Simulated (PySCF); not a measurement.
**Energy and gradient calculation of GeH₃O₂F**

GeH₃O₂F, SMILES [OH][GeH]([OH])[F], computed with HF/STO-3G, RHF (PySCF 2.14.0).

The geometry comes from this level: PBE0-D4/def2-TZVP. Figures and captions count atoms from 1; the log counts them from 0 in places.

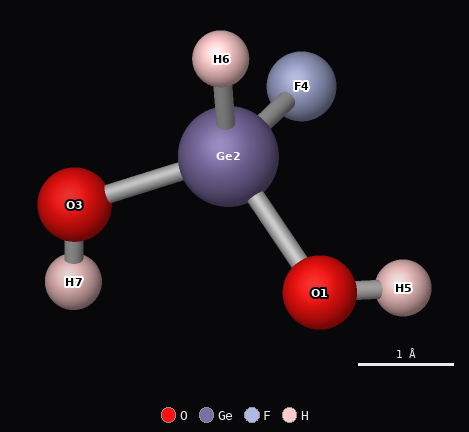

Fig. 1: The structure (ball-and-stick view, seen at a tilt; atoms are numbered from 1 in the order of the input). Sticks mark near contacts.

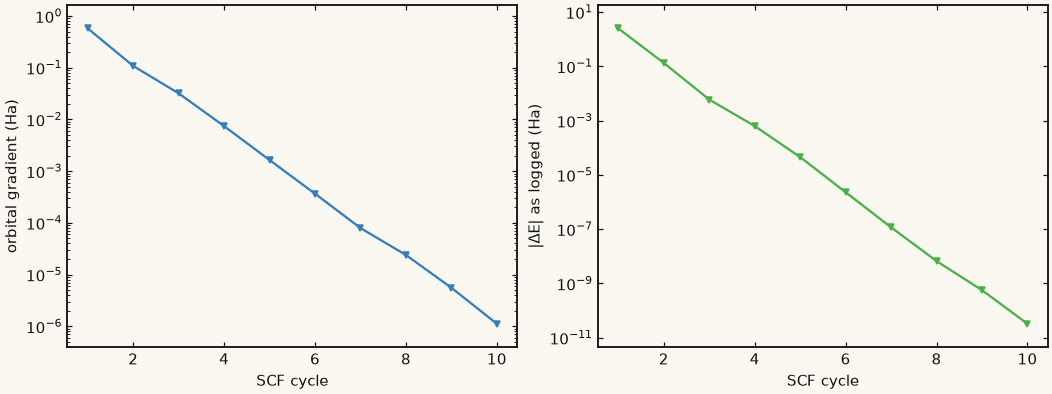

Fig. 2: Convergence of the self-consistent field: orbital gradient and size of the energy change against the SCF cycle. The residual falls at every step.

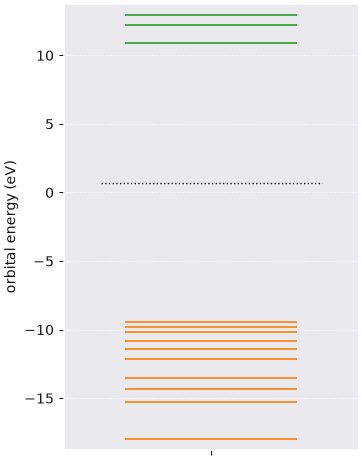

Fig. 3: Orbital energies near the frontier; the dotted line parts filled from empty levels, and levels within 0.02 eV of each other stand side by side. Highest filled −9.47 eV, lowest empty 10.92 eV, 20.39 eV apart.

These pictures come from the run below.

### Input (input.py)
```python
from pyscf import gto, scf

mol = gto.M(
    atom='''
O   -0.352900   1.140300  -0.859300
Ge  -0.107500  -0.026800   0.432400
O    1.518200  -0.656000   0.307600
F   -1.260300  -1.284500   0.113200
H   -1.209200   1.041800  -1.283900
H   -0.331400   0.485800   1.847500
H    1.804400  -0.768700  -0.603100
''',
    max_memory=1860,
    basis='sto-3g',
    verbose=4,
    spin=0,
)

myscf = scf.RHF(mol)
myscf.conv_tol = 1e-10
myscf.kernel()
if not myscf.converged:
    myscf = myscf.newton().run(myscf.mo_coeff, myscf.mo_occ)

etot = myscf.e_tot
print('Final energy', etot)
grad = myscf.nuc_grad_method().kernel()
myscf.analyze()
```

Launch command:
```bash
OMP_NUM_THREADS=1 python input.py
```

### Log
```
PySCF version 2.14.0

[INPUT] num. atoms = 7
[INPUT] num. electrons = 60
[INPUT] charge = 0
[INPUT] spin (= nelec alpha-beta = 2S) = 0
[INPUT] symmetry False subgroup None
[INPUT] Mole.unit = angstrom
[INPUT] Symbol           X                Y                Z      unit          X                Y                Z       unit  Magmom
[INPUT]  1 O     -0.352900000000   1.140300000000  -0.859300000000 AA   -0.666884349359   2.154854699842  -1.623841658839 Bohr   0.0
[INPUT]  2 Ge    -0.107500000000  -0.026800000000   0.432400000000 AA   -0.203145558391  -0.050644660138   0.817117576262 Bohr   0.0
[INPUT]  3 O      1.518200000000  -0.656000000000   0.307600000000 AA    2.868982202315  -1.239660337715   0.581279755916 Bohr   0.0
[INPUT]  4 F     -1.260300000000  -1.284500000000   0.113200000000 AA   -2.381621834789  -2.427353207004   0.213916997301 Bohr   0.0
[INPUT]  5 H     -1.209200000000   1.041800000000  -1.283900000000 AA   -2.285056829824   1.968716676572  -2.426219371329 Bohr   0.0
[INPUT]  6 H     -0.331400000000   0.485800000000   1.847500000000 AA   -0.626255237681   0.918028951314   3.491269015134 Bohr   0.0
[INPUT]  7 H      1.804400000000  -0.768700000000  -0.603100000000 AA    3.409821819165  -1.452632471953  -1.139693825725 Bohr   0.0

nuclear repulsion = 327.327915220427
number of shells = 20
number of NR pGTOs = 108
number of NR cGTOs = 36
basis = sto-3g
ecp = {}

******** <class 'pyscf.scf.hf.RHF'> ********
method = RHF
initial guess = minao
damping factor = 0
level_shift factor = 0
DIIS = <class 'pyscf.scf.diis.CDIIS'>
diis_start_cycle = 1
diis_space = 8
diis_damp = 0
SCF conv_tol = 1e-10
SCF conv_tol_grad = None
SCF max_cycles = 50
direct_scf = True
direct_scf_tol = 1e-13
Set gradient conv threshold to 1e-05
Initial guess from minao.
init E= -2296.61827017953
  HOMO = -0.611506925232913  LUMO = -0.102903756837678  gap/eV = 13.83980
cycle= 1 E= -2299.1100457383  delta_E= -2.49  |g|= 0.574  |ddm|= 3.08
  HOMO = -0.249909247871292  LUMO = 0.419998725800232  gap/eV = 18.22912
cycle= 2 E= -2299.24325614499  delta_E= -0.133  |g|= 0.108  |ddm|= 0.979
  HOMO = -0.348141115688978  LUMO = 0.401333416552927  gap/eV = 20.39424
cycle= 3 E= -2299.2492175329  delta_E= -0.00596  |g|= 0.0319  |ddm|= 0.21
  HOMO = -0.347008550041253  LUMO = 0.401319099663889  gap/eV = 20.36303
cycle= 4 E= -2299.24984934932  delta_E= -0.000632  |g|= 0.00741  |ddm|= 0.0724
  HOMO = -0.348046520608136  LUMO = 0.400743282508356  gap/eV = 20.37561
cycle= 5 E= -2299.24989454807  delta_E= -4.52e-05  |g|= 0.00164  |ddm|= 0.0222
  HOMO = -0.347944014451101  LUMO = 0.401167279464014  gap/eV = 20.38436
cycle= 6 E= -2299.24989684501  delta_E= -2.3e-06  |g|= 0.000366  |ddm|= 0.00521
  HOMO = -0.347953056894723  LUMO = 0.401192090143163  gap/eV = 20.38528
cycle= 7 E= -2299.24989696199  delta_E= -1.17e-07  |g|= 7.94e-05  |ddm|= 0.00124
  HOMO = -0.34796084746897  LUMO = 0.401190562415774  gap/eV = 20.38545
cycle= 8 E= -2299.24989696869  delta_E= -6.7e-09  |g|= 2.39e-05  |ddm|= 0.000298
  HOMO = -0.347961433908438  LUMO = 0.401192039725908  gap/eV = 20.38550
cycle= 9 E= -2299.24989696925  delta_E= -5.65e-10  |g|= 5.57e-06  |ddm|= 9.3e-05
  HOMO = -0.347961924641059  LUMO = 0.401191833006553  gap/eV = 20.38551
cycle= 10 E= -2299.24989696929  delta_E= -3.27e-11  |g|= 1.12e-06  |ddm|= 2.07e-05
  HOMO = -0.347962075708905  LUMO = 0.401191761960059  gap/eV = 20.38551
Extra cycle  E= -2299.24989696929  delta_E= 9.09e-13  |g|= 4.88e-07  |ddm|= 2.44e-06
converged SCF energy = -2299.24989696929
Final energy -2299.249896969286

******** <class 'pyscf.grad.rhf.Gradients'> for <class 'pyscf.scf.hf.RHF'> ********
unit = Eh/Bohr
--------------- RHF gradients ---------------
         x                y                z
0 O    -0.0350686798     0.0058407103    -0.0285887427
1 Ge     0.0132394454     0.0069763829    -0.0005055337
2 O     0.0258703317    -0.0099396922    -0.0330683816
3 F    -0.0219612014    -0.0206211965    -0.0049179689
4 H     0.0265076134     0.0082161651     0.0078330331
5 H    -0.0064414965     0.0085745849     0.0313139141
6 H    -0.0021460127     0.0009530455     0.0279336797
----------------------------------------------
**** SCF Summaries ****
Total Energy =                       -2299.249896969286056
Nuclear Repulsion Energy =             327.327915220427030
One-electron Energy =                -3880.417483523759984
Two-electron Energy =                 1253.839671334046898
Two-electron Coulomb Energy =         1360.839714945054538
DFT Exchange-Correlation Energy =     -107.000043611007641
HOMO-LUMO gap [eV] =                    20.385514265174614
**** MO energy ****
MO #1   energy= -400.624884317211  occ= 2
MO #2   energy= -50.4663603373158  occ= 2
MO #3   energy= -45.530695419992   occ= 2
MO #4   energy= -45.5302736662797  occ= 2
MO #5   energy= -45.5299789660469  occ= 2
MO #6   energy= -25.816250184026   occ= 2
MO #7   energy= -20.1905628043053  occ= 2
MO #8   energy= -20.1873496090971  occ= 2
MO #9   energy= -6.55191838749316  occ= 2
MO #10  energy= -4.593715783778    occ= 2
MO #11  energy= -4.59335819311243  occ= 2
MO #12  energy= -4.5928669691925   occ= 2
MO #13  energy= -1.41958565718551  occ= 2
MO #14  energy= -1.25079372009891  occ= 2
MO #15  energy= -1.23342294155681  occ= 2
MO #16  energy= -0.737706385977599 occ= 2
MO #17  energy= -0.736140448321374 occ= 2
MO #18  energy= -0.733979315416809 occ= 2
MO #19  energy= -0.731386045154949 occ= 2
MO #20  energy= -0.72985828918945  occ= 2
MO #21  energy= -0.660585792069182 occ= 2
MO #22  energy= -0.562393345072463 occ= 2
MO #23  energy= -0.525447427636415 occ= 2
MO #24  energy= -0.497275398551267 occ= 2
MO #25  energy= -0.446270712957904 occ= 2
MO #26  energy= -0.418830915605165 occ= 2
MO #27  energy= -0.397326667839242 occ= 2
MO #28  energy= -0.372583220696372 occ= 2
MO #29  energy= -0.359306472226466 occ= 2
MO #30  energy= -0.347962075708905 occ= 2
MO #31  energy= 0.401191761960059  occ= 0
MO #32  energy= 0.449602797042484  occ= 0
MO #33  energy= 0.47603637075517   occ= 0
MO #34  energy= 0.553525639839762  occ= 0
MO #35  energy= 0.717196509048197  occ= 0
MO #36  energy= 0.721743095787832  occ= 0
 ** Mulliken pop on meta-lowdin orthogonal AOs  **
 ** Mulliken pop  **
pop of  0 O 1s            1.99990
pop of  0 O 2s            1.69996
pop of  0 O 2px           1.40095
pop of  0 O 2py           1.72231
pop of  0 O 2pz           1.54976
pop of  1 Ge 1s           2.00000
pop of  1 Ge 2s           1.99994
pop of  1 Ge 3s           1.99999
pop of  1 Ge 4s           1.05859
pop of  1 Ge 2px          2.00000
pop of  1 Ge 2py          2.00000
pop of  1 Ge 2pz          1.99999
pop of  1 Ge 3px          1.99908
pop of  1 Ge 3py          1.99908
pop of  1 Ge 3pz          1.99892
pop of  1 Ge 4px          0.65453
pop of  1 Ge 4py          0.65458
pop of  1 Ge 4pz          0.78826
pop of  1 Ge 3dxy         1.99026
pop of  1 Ge 3dyz         1.98810
pop of  1 Ge 3dz^2        1.98790
pop of  1 Ge 3dxz         1.99804
pop of  1 Ge 3dx2-y2      1.99369
pop of  2 O 1s            1.99990
pop of  2 O 2s            1.69762
pop of  2 O 2px           1.46365
pop of  2 O 2py           1.86299
pop of  2 O 2pz           1.33879
pop of  3 F 1s            1.99997
pop of  3 F 2s            1.90619
pop of  3 F 2px           1.73012
pop of  3 F 2py           1.70117
pop of  3 F 2pz           1.94102
pop of  4 H 1s            0.87618
pop of  5 H 1s            1.12440
pop of  6 H 1s            0.87419
 ** Mulliken atomic charges  **
charge of    0O =     -0.37287
charge of    1Ge =      0.88905
charge of    2O =     -0.36294
charge of    3F =     -0.27847
charge of    4H =      0.12382
charge of    5H =     -0.12440
charge of    6H =      0.12581
Dipole moment(X, Y, Z, Debye): -0.82156,  0.34559, -0.42147
```

### Key numbers

- outcome: converged
- total energy: −2299.249897 hartree
- basis functions: 36
- largest force: 2.346 eV/Å
- HOMO: −9.47 eV
- LUMO: 10.92 eV
- dipole moment: 0.99 D
- hardware: 1 thread of Intel Xeon @ 2.70GHz, 189 GiB of memory available, shared host
- wall time: 2.1 s
- peak memory: 0.12 GiB
